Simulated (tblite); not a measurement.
# C5H12OSi2: the cost of one run

Programs: tblite 0.8.0 and PySCF 2.14.0, with density-fitted response routines of our own. Each step states its level of theory. These are calculated values for one molecule in the gas phase, unless marked as measured. Atoms count from 0, in the outputs and in this text.

## 1. Starting geometry

20 atoms, charge 0, multiplicity 1; geometry from: force field or distance geometry start.

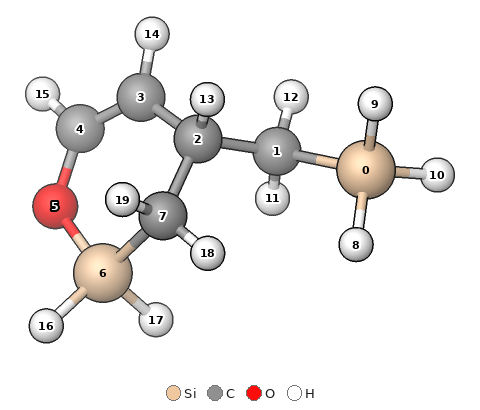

The starting geometry (silicon light orange, carbon grey, oxygen red, hydrogen white), atoms numbered.

## 2. Optimising the geometry with GFN2-xTB

The job: settings as JSON, then the geometry in Å.

```
{"job": {"kind": "relax", "xc": "GFN2-xTB", "basis": "xTB"}, "charge": 0, "multiplicity": 1}
Si     2.594200     0.604900     1.062600
C      0.719000     0.778200     0.894100
C     -0.053200    -0.506800     0.525100
C     -1.519800    -0.316600     0.907300
C     -2.551200    -0.077400     0.096800
O     -2.536000     0.083700    -1.278600
Si    -1.092600    -0.047500    -2.113600
C      0.111200    -0.915900    -0.954600
H      3.184700     0.230000    -0.243500
H      2.909800    -0.444100     2.064100
H      3.170800     1.894700     1.505400
H      0.503700     1.576400     0.194100
H      0.368300     1.134100     1.890800
H      0.327500    -1.337000     1.124600
H     -1.736700    -0.389800     1.983400
H     -3.569000     0.044500     0.464300
H     -1.281800    -0.820000    -3.360400
H     -0.580900     1.299800    -2.433100
H      1.132300    -0.787500    -1.303700
H     -0.105300    -1.992900    -1.027900
```

Run with:

```console
OMP_NUM_THREADS=1 python probes_run.py task.json out
```

One launch serves the whole session: the jobs run in the order shown.

Q: Estimate the wall time and peak memory of this first job on 1 thread of Arm Neoverse N1, shared host.

About 1.9 s, with a peak of 0.18 GiB.
